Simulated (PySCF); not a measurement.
# C₄H₄F₂O₂: what the fields show

```xyz
12

O     2.8564   -0.4888    0.0253
C     1.7131   -0.2440   -0.1456
C     0.7611    0.8958    0.1681
C    -0.2542    0.0046   -0.5630
C    -1.4260   -0.5497    0.2474
F    -2.4788    0.2951    0.1690
F    -1.1198   -0.6589    1.5570
O     0.7550   -0.9929   -0.7766
H     0.5752    1.0470    1.2291
H     0.9994    1.8430   -0.3072
H    -0.6403    0.3876   -1.5125
H    -1.7399   -1.5394   -0.1172
```

Geometry: GFN2-xTB.

Theory: PBE0/pcSseg-1, SCF density, gas phase, non-relativistic (PySCF 2.14.0).

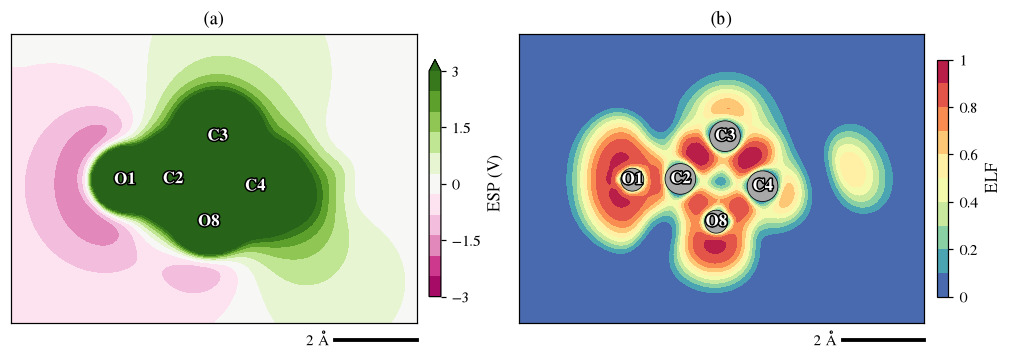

Figure 1. (a) electrostatic potential; (b) ELF on the plane of atoms C2, C3 and C4. Grey discs cover the atomic cores in the ELF map.

> Read the bonding off the picture.

The plane passes through O and C nuclei. C–O (1.18 Å): the ELF peaks at about 0.85 between the atoms; a multiple bond. C–C (1.52 Å): the ELF peaks at about 0.95 between the atoms: localised, covalent bonding. C–O (1.37 Å): the ELF peaks at about 0.90 between the atoms, as expected for a shared but strongly polarised pair. The ELF also peaks beside O8 and O1, away from the bonds: lone-pair regions. In this plane, outside the dense part of the molecule, the potential is most negative (−1.8 V) near O1.

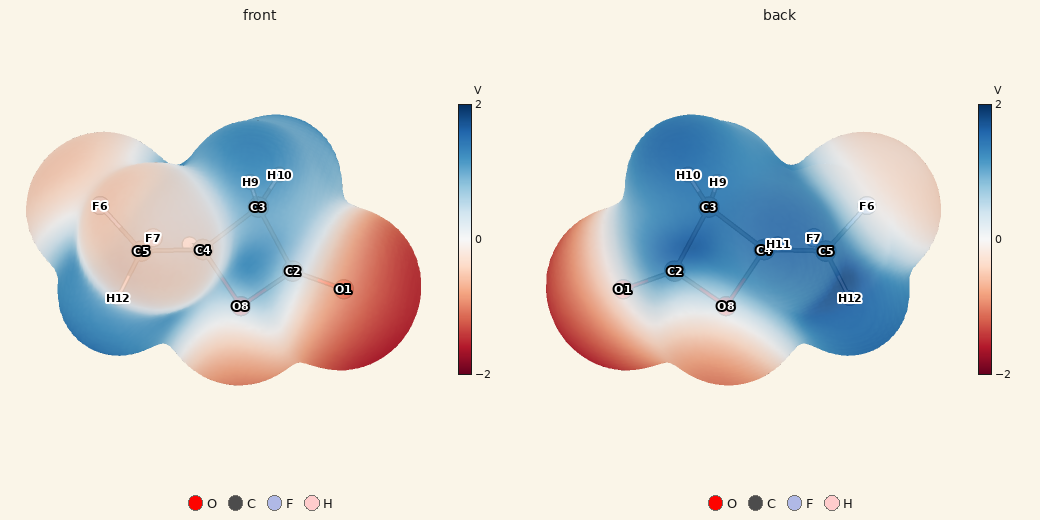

Figure 2. The molecular electrostatic potential painted on the density surface at 0.002 e/bohr³, seen from the front and from behind; the colour scale runs from red (negative) to blue (positive).

> Which sites attract a positive test charge, and which a negative one?

A positive charge is drawn to the negative regions and a negative charge to the positive ones. The most negative region (about −1.5 V) lies over O1, the most positive (about +1.7 V) over C4 and C5. O1 is a likely acceptor of a hydrogen bond.

> What dipole moment does the calculation give?

Its dipole moment is 2.91 D.

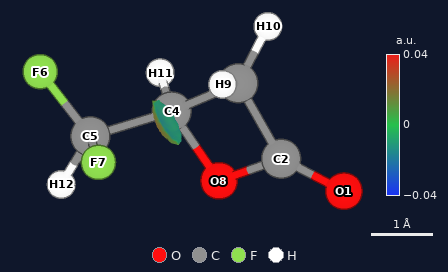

Figure 3. Non-covalent interaction (NCI) plot: the surface where the reduced density gradient is 0.6, for densities under 0.05 a.u., coloured by sign(λ₂)ρ; seen at a tilt.

> What holds or crowds the atoms apart from the covalent bonds?

Between H9 and C3 on one side and F7 and C5 on the other: a weak contact, attractive (blue-green) on one side and crowded (olive to red) on the other.

The PBE0/pcSseg-1 NMR shielding run behind this (12 atoms in its input) took 21 s of wall time on one thread of Arm Neoverse V1, with a peak memory of 0.8 GiB. The host was shared with other jobs, which can slow a run.
